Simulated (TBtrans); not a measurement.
# Conductance against thickness: layers of Ir in Au(111), on the host's sites

Runs of layers of Ir in Au(111), on the host's sites, by LDA in SIESTA and TBtrans, SZP basis; each point is a run of its own. The atoms stand where they were built, without relaxation. Spin–orbit coupling is left out. Both spins are treated alike.

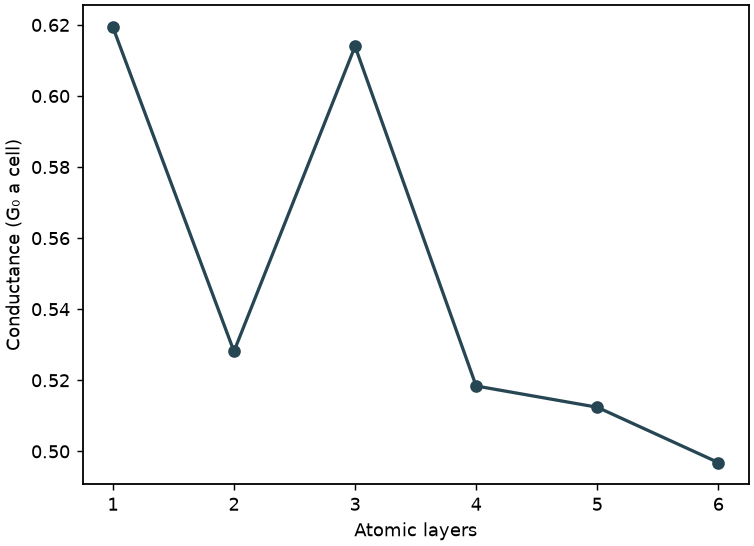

With one layer the conductance is 0.619 G₀ a cell, with six it is 0.497. In the plane the film is squeezed or stretched to the host's lattice.

Unless a measurement is named, the values are calculated.

Measured cost of this study's runs, whether or not they are used above (TBtrans, transmission, LDA, k-mesh 10×10×2, basis SZP, transverse mesh 18×18), all on 2 MPI ranks of Arm Neoverse V2, shared host:

| formula | atoms | wall time |
| --- | --- | --- |
| IrAu14 | 15 | 32 s |
| Ir2Au13 | 15 | 32 s |
| IrAu4 | 15 | 33 s |
| Ir2Au7 | 18 | 34 s |
| Ir5Au13 | 18 | 34 s |
| IrAu2 | 18 | 34 s |

Each time is that of one step. Some steps read the files of earlier runs, which need not all be listed here.
